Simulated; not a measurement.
# Converging the field response of a BaTiO3 (001), TiO2 faces film, part 3 of 3

Aim: a convergence study of the equivalent conductor thickness of a BaTiO3 (001), TiO2 faces film, with the cost of each setting.

Plane-wave DFT, PBE, built-in PAW (the session's first sound run).

So far, equivalent conductor thickness p/(ε₀AE) (Å): step 2 (run, setting first choice) 8.93; step 9 (run, box 26 Å (run 5)) 8.93; step 10 (run, box 18 Å) 8.92; step 11 (single point, box 22 Å) 8.93; step 12 (run, box 34 Å) 8.92.

**13. Run, box 26 Å (run 6)**

input.yaml

```yaml
crystal:
  lattice:
    - [4.0, 0.0, 0.0]
    - [0.0, 4.0, 0.0]
    - [0.0, 0.0, 26.0]
  atoms:
    - { symbol: Ti, position: [0.5, 0.5, 0.3461538462] }
    - { symbol: O, position: [0.0, 0.5, 0.3461538462] }
    - { symbol: O, position: [0.5, 0.0, 0.3461538462] }
    - { symbol: Ba, position: [0.0, 0.0, 0.4230769231] }
    - { symbol: O, position: [0.5, 0.5, 0.4230769231] }
    - { symbol: Ti, position: [0.5, 0.5, 0.5] }
    - { symbol: O, position: [0.0, 0.5, 0.5] }
    - { symbol: O, position: [0.5, 0.0, 0.5] }
    - { symbol: Ba, position: [0.0, 0.0, 0.5769230769] }
    - { symbol: O, position: [0.5, 0.5, 0.5769230769] }
    - { symbol: Ti, position: [0.5, 0.5, 0.6538461538] }
    - { symbol: O, position: [0.0, 0.5, 0.6538461538] }
    - { symbol: O, position: [0.5, 0.0, 0.6538461538] }
kpoints:
  mp_grid: { grid: [8, 8, 1] }
hamiltonian:
  xc: pbe
scf:
  occupations: { method: fixed }
  convergence: { dr2_threshold: 1.0e-10 }
efield:
  axis: 3
  dipole_correction: true
  ramp_position: 0.97
  ramp_width: 0.06
  amplitude: 0.005
output:
  write_potential: true
  write_density: true
  volumetric_format: npy
```

On the command line:

```console
$ dft run input.yaml --threads 4 --pin off --max-ram 6144MiB --backend cpu --events-out ev --progress --plain --runs-dir out
```

Numbers of over 12 decimals in the logs are rounded to 6 here.

The log of the run:

```text
[...]
Crystal: 13 atoms, lattice volume = 416.000 Å³
Basis set: ecut = 420 eV, 8151 PW (Γ)
Bands: 65, of which v1, the nominal top of the filled ones, is band 52 counted from 1 (51 counted from 0)
Symmetry: 8 space group operations
k-points: 15 of 64
[...]
k-point 0: bands = [... 48 lower, 0.4090, 0.4090, 0.4527, 0.4527, 2.0630, 2.1250, 2.1250, 2.4589, ... 9 higher]
  k-point 1: bands = [... 48 lower, 0.1670, 0.1816, 0.1924, 0.2373, 2.1334, 2.3622, 2.4112, 2.6718, ... 9 higher]
  k-point 2: bands = [... 48 lower, -0.2128, -0.1386, -0.1215, -0.0438, 2.1616, 2.6743, 2.9908, 3.0061, ... 9 higher]
  k-point 14: bands = [... 48 lower, 0.0853, 0.2275, 1.0765, 1.0824, 3.8279, 3.8279, 3.8416, 4.0226, ... 9 higher]
[key lines of the parts left out:]
SCF converged after 18 iterations
Free energy (F): -23955.347399 eV
Fermi energy:    1.082444 eV
Dipole field:    D = 0.001717 V/Å  (p = 0.003948 e·Å, saw-weighted, corrected)
```

It took 6.5 s on 4 threads of AMD EPYC 9R45, shared host; peak memory 1.2 GiB; 25 s of CPU time.

The dipole corresponds to a conductor 8.929 Å thick, +0.04 % from the first choice, at 0.97 times its CPU time.

**14. Run, box 26 Å (run 7)**

input.yaml, as its differences from that of step 13:

```diff
@@ -31,3 +31,3 @@
   ramp_width: 0.06
-  amplitude: 0.005
+  amplitude: 0.03
 output:
```

The log of the run:

```text
[...]
Crystal: 13 atoms, lattice volume = 416.000 Å³
Basis set: ecut = 420 eV, 8151 PW (Γ)
Bands: 65, of which v1, the nominal top of the filled ones, is band 52 counted from 1 (51 counted from 0)
Symmetry: 8 space group operations
k-points: 15 of 64
[...]
k-point 0: bands = [... 48 lower, 0.4032, 0.4032, 0.4584, 0.4584, 2.0629, 2.1247, 2.1247, 2.4464, ... 9 higher]
  k-point 1: bands = [... 48 lower, 0.1587, 0.1771, 0.2006, 0.2418, 2.1331, 2.3621, 2.4108, 2.6719, ... 9 higher]
  k-point 2: bands = [... 48 lower, -0.2130, -0.1362, -0.1233, -0.0411, 2.1613, 2.6744, 2.9908, 3.0050, ... 9 higher]
  k-point 14: bands = [... 48 lower, 0.0856, 0.2275, 1.0617, 1.0972, 3.8272, 3.8272, 3.8407, 4.0227, ... 9 higher]
[key lines of the parts left out:]
SCF converged after 18 iterations
Free energy (F): -23955.347744 eV
Fermi energy:    1.097177 eV
Dipole field:    D = 0.010299 V/Å  (p = 0.023677 e·Å, saw-weighted, corrected)
```

Elapsed: 6.4 s, on 4 threads; peak memory 1.2 GiB; 25 s of CPU time.

The dipole corresponds to a conductor 8.926 Å thick, +0.00 % from the first choice, at 0.96 times its CPU time.

**15. Single point, box 26 Å (run 3)**

input.yaml, as its differences from that of step 14:

```diff
@@ -31,3 +31,3 @@
   ramp_width: 0.06
-  amplitude: 0.03
+  amplitude: 0.3
 output:
```

The log of the run:

```text
[...]
Crystal: 13 atoms, lattice volume = 416.000 Å³
Basis set: ecut = 420 eV, 8151 PW (Γ)
Bands: 65, of which v1, the nominal top of the filled ones, is band 52 counted from 1 (51 counted from 0)
Symmetry: 8 space group operations
k-points: 15 of 64
[...]
k-point 0: bands = [... 48 lower, 0.2566, 0.2566, 0.5995, 0.5995, 2.0585, 2.0949, 2.0949, 2.2979, ... 9 higher]
  k-point 1: bands = [... 48 lower, 0.0082, 0.0389, 0.3465, 0.3760, 2.1028, 2.3587, 2.3696, 2.6053, ... 9 higher]
  k-point 2: bands = [... 48 lower, -0.2741, -0.1240, -0.0234, 0.0753, 2.1301, 2.6845, 2.9252, 2.9869, ... 9 higher]
  k-point 14: bands = [... 48 lower, 0.1054, 0.2234, 0.8978, 1.2527, 3.7586, 3.7642, 3.7642, 4.0263, ... 9 higher]
[key lines of the parts left out:]
SCF converged after 23 iterations
Free energy (F): -23955.382908 eV
Fermi energy:    1.252667 eV
Dipole field:    D = 0.103022 V/Å  (p = 0.236844 e·Å, saw-weighted, corrected)
```

The job ended after 7.9 s (4 threads; peak memory 1.2 GiB; 31 s of CPU time).

The dipole corresponds to a conductor 8.929 Å thick, +0.03 % from the first choice, at 1.2 times its CPU time.

**16. Run, box 26 Å (run 8)**

input.yaml, as its differences from that of step 15:

```diff
@@ -25,3 +25,3 @@
   occupations: { method: fixed }
-  convergence: { dr2_threshold: 1.0e-10 }
+  convergence: { dr2_threshold: 0.0001 }
 efield:
@@ -31,3 +31,3 @@
   ramp_width: 0.06
-  amplitude: 0.3
+  amplitude: 0.1
 output:
```

The log of the run:

```text
[...]
Crystal: 13 atoms, lattice volume = 416.000 Å³
Basis set: ecut = 420 eV, 8151 PW (Γ)
Bands: 65, of which v1, the nominal top of the filled ones, is band 52 counted from 1 (51 counted from 0)
Symmetry: 8 space group operations
k-points: 15 of 64
[...]
k-point 0: bands = [... 48 lower, 0.3665, 0.3665, 0.4940, 0.4940, 2.0592, 2.1180, 2.1180, 2.4020, ... 9 higher]
  k-point 1: bands = [... 48 lower, 0.1182, 0.1438, 0.2399, 0.2736, 2.1263, 2.3586, 2.4027, 2.6697, ... 9 higher]
  k-point 2: bands = [... 48 lower, -0.2172, -0.1369, -0.1143, -0.0178, 2.1544, 2.6727, 2.9872, 2.9904, ... 9 higher]
  k-point 14: bands = [... 48 lower, 0.0877, 0.2254, 1.0163, 1.1412, 3.8158, 3.8158, 3.8272, 4.0206, ... 9 higher]
[key lines of the parts left out:]
SCF converged after 11 iterations
Free energy (F): -23955.351286 eV
Fermi energy:    1.141231 eV
Dipole field:    D = 0.035881 V/Å  (p = 0.082490 e·Å, saw-weighted, corrected)
```

Wall time 5.9 s (4 threads); peak memory 1.2 GiB; 23 s of CPU time.

The dipole corresponds to a conductor 9.329 Å thick, +4.52 % from the first choice, at 0.88 times its CPU time.

**17. Single point, box 26 Å (run 4)**

input.yaml, as its differences from that of step 16:

```diff
@@ -25,3 +25,3 @@
   occupations: { method: fixed }
-  convergence: { dr2_threshold: 0.0001 }
+  convergence: { dr2_threshold: 1.0e-06 }
 efield:
```

The log of the run:

```text
[...]
Crystal: 13 atoms, lattice volume = 416.000 Å³
Basis set: ecut = 420 eV, 8151 PW (Γ)
Bands: 65, of which v1, the nominal top of the filled ones, is band 52 counted from 1 (51 counted from 0)
Symmetry: 8 space group operations
k-points: 15 of 64
[...]
k-point 0: bands = [... 48 lower, 0.3695, 0.3695, 0.4910, 0.4910, 2.0625, 2.1216, 2.1216, 2.4085, ... 9 higher]
  k-point 1: bands = [... 48 lower, 0.1214, 0.1469, 0.2368, 0.2710, 2.1299, 2.3618, 2.4064, 2.6726, ... 9 higher]
  k-point 2: bands = [... 48 lower, -0.2166, -0.1358, -0.1162, -0.0200, 2.1580, 2.6755, 2.9904, 2.9947, ... 9 higher]
  k-point 14: bands = [... 48 lower, 0.0874, 0.2268, 1.0196, 1.1378, 3.8199, 3.8199, 3.8312, 4.0234, ... 9 higher]
[key lines of the parts left out:]
SCF converged after 13 iterations
Free energy (F): -23955.351334 eV
Fermi energy:    1.137792 eV
Dipole field:    D = 0.034265 V/Å  (p = 0.078773 e·Å, saw-weighted, corrected)
```

The job ended after 5.7 s (4 threads; peak memory 1.1 GiB).

The dipole corresponds to a conductor 8.909 Å thick, -0.19 % from the first choice, at 0.85 times its CPU time.

**18. Single point, box 26 Å (run 5)**

input.yaml, as its differences from that of step 17:

```diff
@@ -25,3 +25,3 @@
   occupations: { method: fixed }
-  convergence: { dr2_threshold: 1.0e-06 }
+  convergence: { dr2_threshold: 1.0e-08 }
 efield:
```

The log of the run:

```text
[...]
Crystal: 13 atoms, lattice volume = 416.000 Å³
Basis set: ecut = 420 eV, 8151 PW (Γ)
Bands: 65, of which v1, the nominal top of the filled ones, is band 52 counted from 1 (51 counted from 0)
Symmetry: 8 space group operations
k-points: 15 of 64
[...]
k-point 0: bands = [... 48 lower, 0.3697, 0.3697, 0.4913, 0.4913, 2.0625, 2.1216, 2.1216, 2.4084, ... 9 higher]
  k-point 1: bands = [... 48 lower, 0.1216, 0.1470, 0.2371, 0.2713, 2.1299, 2.3618, 2.4063, 2.6726, ... 9 higher]
  k-point 2: bands = [... 48 lower, -0.2163, -0.1355, -0.1159, -0.0197, 2.1580, 2.6755, 2.9904, 2.9947, ... 9 higher]
  k-point 14: bands = [... 48 lower, 0.0876, 0.2270, 1.0198, 1.1381, 3.8198, 3.8198, 3.8311, 4.0234, ... 9 higher]
[key lines of the parts left out:]
SCF converged after 15 iterations
Free energy (F): -23955.351335 eV
Fermi energy:    1.138123 eV
Dipole field:    D = 0.034324 V/Å  (p = 0.078909 e·Å, saw-weighted, corrected)
```

Elapsed: 5.9 s, on 4 threads; peak memory 1.2 GiB.

The dipole corresponds to a conductor 8.924 Å thick, -0.01 % from the first choice, at 0.89 times its CPU time.

**19. Run, box 26 Å (run 9)**

This step: plane-wave DFT, LDA, built-in PAW.

input.yaml, as its differences from that of step 18:

```diff
@@ -22,6 +22,6 @@
 hamiltonian:
-  xc: pbe
+  xc: lda
 scf:
   occupations: { method: fixed }
-  convergence: { dr2_threshold: 1.0e-08 }
+  convergence: { dr2_threshold: 1.0e-10 }
 efield:
```

The log of the run:

```text
[...]
Crystal: 13 atoms, lattice volume = 416.000 Å³
Basis set: ecut = 420 eV, 8151 PW (Γ)
Bands: 65, of which v1, the nominal top of the filled ones, is band 52 counted from 1 (51 counted from 0)
Symmetry: 8 space group operations
k-points: 15 of 64
[...]
k-point 0: bands = [... 48 lower, -0.0061, -0.0061, 0.1145, 0.1145, 1.6131, 1.6812, 1.6812, 1.9584, ... 9 higher]
  k-point 1: bands = [... 48 lower, -0.2573, -0.2375, -0.1431, -0.1136, 1.6896, 1.9249, 1.9764, 2.2529, ... 9 higher]
  k-point 2: bands = [... 48 lower, -0.6003, -0.5178, -0.5052, -0.4019, 1.7188, 2.2566, 2.5740, 2.5826, ... 9 higher]
  k-point 14: bands = [... 48 lower, -0.2839, -0.1399, 0.6528, 0.7693, 3.4277, 3.4277, 3.4502, 3.6335, ... 9 higher]
[key lines of the parts left out:]
SCF converged after 18 iterations
Free energy (F): -23370.543778 eV
Fermi energy:    0.769305 eV
Dipole field:    D = 0.034366 V/Å  (p = 0.079006 e·Å, saw-weighted, corrected)
```

Wall time 6.6 s (4 threads); peak memory 1.1 GiB; 26 s of CPU time.

The dipole corresponds to a conductor 8.935 Å thick, +0.11 % from the first choice, at 0.99 times its CPU time.

**20. Single point, box 26 Å (run 6)**

This step: plane-wave DFT, r2SCAN, built-in PAW.

input.yaml, as its differences from that of step 19:

```diff
@@ -22,3 +22,3 @@
 hamiltonian:
-  xc: lda
+  xc: r2scan
 scf:
```

The log of the run:

```text
[...]
Crystal: 13 atoms, lattice volume = 416.000 Å³
Basis set: ecut = 500 eV, 10599 PW (Γ), exchange–correlation on 120×120×768 points (64 copies of the dense FFT grid, shifted against one another)
Bands: 65, of which v1, the nominal top of the filled ones, is band 52 counted from 1 (51 counted from 0)
Symmetry: 8 space group operations
k-points: 15 of 64
[...]
k-point 0: bands = [... 48 lower, 0.0710, 0.0710, 0.2042, 0.2042, 2.1137, 2.1559, 2.1559, 2.4419, ... 9 higher]
  k-point 1: bands = [... 48 lower, -0.1770, -0.1411, -0.0504, -0.0058, 2.1645, 2.4006, 2.4331, 2.6879, ... 9 higher]
  k-point 2: bands = [... 48 lower, -0.5064, -0.4280, -0.3968, -0.3085, 2.1915, 2.6915, 3.0175, 3.0176, ... 9 higher]
  k-point 14: bands = [... 48 lower, -0.2018, -0.0637, 0.7434, 0.8740, 3.8437, 3.8437, 3.8880, 4.0541, ... 9 higher]
[key lines of the parts left out:]
SCF converged after 14 iterations
Free energy (F): -24010.772731 eV
Fermi energy:    0.874018 eV
Dipole field:    D = 0.033703 V/Å  (p = 0.077482 e·Å, saw-weighted, corrected)
```

Wall time 10 s (4 threads); peak memory 1.9 GiB; 39 s of CPU time.

The dipole corresponds to a conductor 8.763 Å thick, -1.82 % from the first choice, at 1.5 times its CPU time.

**21. Single point, box 26 Å (run 7)**

This step: plane-wave DFT, PBE, norm-conserving.

input.yaml, as its differences from that of step 20:

```diff
@@ -22,3 +22,4 @@
 hamiltonian:
-  xc: r2scan
+  xc: pbe
+  pseudopotentials: { kind: nc }
 scf:
```

The log of the run:

```text
[...]
Crystal: 13 atoms, lattice volume = 416.000 Å³
Basis set: ecut = 1240 eV, 41361 PW (Γ)
Bands: 65, of which v1, the nominal top of the filled ones, is band 52 counted from 1 (51 counted from 0)
Symmetry: 8 space group operations
k-points: 15 of 64
[...]
k-point 0: bands = [... 48 lower, 0.3765, 0.3765, 0.4985, 0.4985, 2.0721, 2.1295, 2.1295, 2.4182, ... 9 higher]
  k-point 1: bands = [... 48 lower, 0.1298, 0.1534, 0.2457, 0.2780, 2.1379, 2.3721, 2.4148, 2.6813, ... 9 higher]
  k-point 2: bands = [... 48 lower, -0.2082, -0.1268, -0.1103, -0.0103, 2.1662, 2.6843, 3.0025, 3.0044, ... 9 higher]
  k-point 14: bands = [... 48 lower, 0.0963, 0.2364, 1.0306, 1.1493, 3.8326, 3.8326, 3.8430, 4.0351, ... 9 higher]
[key lines of the parts left out:]
SCF converged after 18 iterations
Free energy (F): -10109.802391 eV
Fermi energy:    1.149339 eV
Dipole field:    D = 0.034305 V/Å  (p = 0.078867 e·Å, saw-weighted, corrected)
```

It took 34 s on 4 threads; peak memory 3.9 GiB.

The dipole corresponds to a conductor 8.919 Å thick, -0.07 % from the first choice, at 5.1 times its CPU time.

**22. Run, box 26 Å (run 10)**

This step: plane-wave DFT, PBE, JTH PAW.

input.yaml, as its differences from that of step 21:

```diff
@@ -23,3 +23,3 @@
   xc: pbe
-  pseudopotentials: { kind: nc }
+  pseudopotentials: { kind: paw, source: jth }
 scf:
```

The log of the run:

```text
[...]
k-point 0: bands = [... 48 lower, 0.4359, 0.4359, 0.5578, 0.5578, 2.1177, 2.1697, 2.1697, 2.4763, ... 9 higher]
  k-point 1: bands = [... 48 lower, 0.1856, 0.2128, 0.3008, 0.3368, 2.1808, 2.4202, 2.4592, 2.7322, ... 9 higher]
  k-point 2: bands = [... 48 lower, -0.1523, -0.0782, -0.0509, 0.0384, 2.2149, 2.7352, 3.0518, 3.0537, ... 9 higher]
  k-point 14: bands = [... 48 lower, 0.1684, 0.2965, 1.0914, 1.2095, 3.8770, 3.8770, 3.8901, 4.0841, ... 9 higher]
[key lines of the parts left out:]
SCF converged after 21 iterations
Free energy (F): -23924.058942 eV
Fermi energy:    1.209548 eV
Dipole field:    D = 0.034335 V/Å  (p = 0.078934 e·Å, saw-weighted, corrected)
```

Run time: 39 s. Hardware: 4 threads; peak memory 4.9 GiB; 2.6 min of CPU time.

The dipole corresponds to a conductor 8.927 Å thick, +0.02 % from the first choice, at 6.0 times its CPU time.

**23. Comparing the runs**

Times are for 4 threads of AMD EPYC 9R45, shared host. The runs compared:

| no. | setting | equivalent conductor thickness p/(ε₀AE) (Å) | time | memory (GiB) |
| --- | --- | --- | --- | --- |
| 1 | first choice | 8.925 | 6.7 s | 1.2 |
| 2 | cutoff 250 eV | 8.945 | 2.9 s | 0.73 |
| 3 | cutoff 330 eV | 8.930 | 4.4 s | 0.91 |
| 4 | cutoff 600 eV | 8.925 | 11 s | 1.7 |
| 5 | mesh 2x2 | 9.031 | 1.3 s | 0.78 |
| 6 | mesh 4x4 | 8.928 | 2.8 s | 0.88 |
| 7 | mesh 16x16 | 8.925 | 21 s | 1.7 |
| 8 | vacuum 10 Å | 8.921 | 4.4 s | 0.91 |
| 9 | vacuum 14 Å | 8.925 | 5.7 s | 1.0 |
| 10 | vacuum 26 Å | 8.924 | 9.5 s | 1.4 |
| 11 | field 0.005 V/Å | 8.929 | 6.5 s | 1.2 |
| 12 | field 0.03 V/Å | 8.926 | 6.4 s | 1.2 |
| 13 | field 0.3 V/Å | 8.929 | 7.9 s | 1.2 |
| 14 | SCF threshold 1e-04 eV | 9.329 | 5.9 s | 1.2 |
| 15 | SCF threshold 1e-06 eV | 8.909 | 5.7 s | 1.1 |
| 16 | SCF threshold 1e-08 eV | 8.924 | 5.9 s | 1.2 |
| 17 | LDA, built-in PAW (420 eV) | 8.935 | 6.6 s | 1.1 |
| 18 | r2SCAN, built-in PAW (500 eV) | 8.763 | 10 s | 1.9 |
| 19 | PBE, norm-conserving (1240 eV) | 8.919 | 34 s | 3.9 |
| 20 | PBE, JTH PAW (1380 eV) | 8.927 | 39 s | 4.9 |

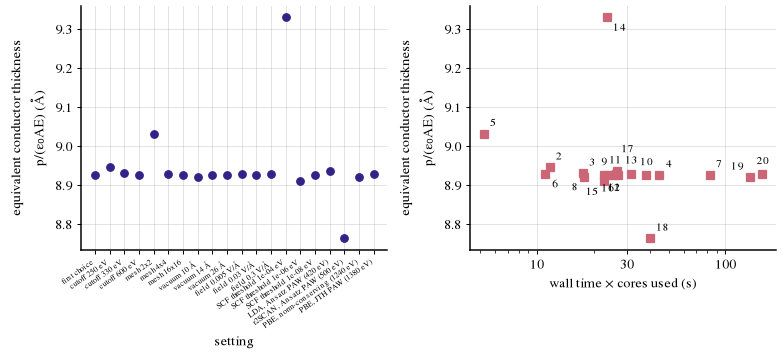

The series as plots; the last panel sets the first result against cost, with the runs numbered as in the table.

**24. Results**

- equivalent conductor thickness, first choice: 8.925 Å
- equivalent conductor thickness, cutoff 600 eV: 8.925 Å
- equivalent conductor thickness, mesh 2x2: 9.031 Å
- equivalent conductor thickness, vacuum 26 Å: 8.924 Å
- equivalent conductor thickness, SCF threshold 1e-04 eV: 9.329 Å
- equivalent conductor thickness, LDA, built-in PAW (420 eV): 8.935 Å
- equivalent conductor thickness, r2SCAN, built-in PAW (500 eV): 8.763 Å

What this shows: The first choice gives 8.93 Å. Numerical settings off by more than 1 % against it: mesh 2x2 (+1.2 %) and SCF threshold 1e-04 eV (+4.5 %). The cheapest single change that stays within 0.5 % is mesh 4x4, at 40 % of the CPU time. Functionals and files move it by +0.1 % (LDA, built-in PAW (420 eV)), -1.8 % (r2SCAN, built-in PAW (500 eV)), -0.1 % (PBE, norm-conserving (1240 eV)) and under 0.1 % (PBE, JTH PAW (1380 eV)). The film is symmetric and its atoms are held, so the dipole is the electronic response to the field alone. Times of a few seconds on a shared host rank the settings only roughly. In 2 runs of the series (cutoff 250 eV and vacuum 10 Å) the program warns that electrons reach the sawtooth's ramp, which makes dipole and work function less sure.

[Logs are printed without paths, hosts, clocks, repeated set-up lines and the standing remarks that a program may print on its own settings, such as how far it seeks lower states.]

[Hosts, paths, dates, database ids (printed as entryN), source tags and the programs' standing remarks are cut or masked in the printed files.]

[Maps of the electrostatic potential energy from the program leave out the sawtooth potential of an applied field or a dipole correction, so their vacuum need not be flat; planar profiles and work functions include it.]
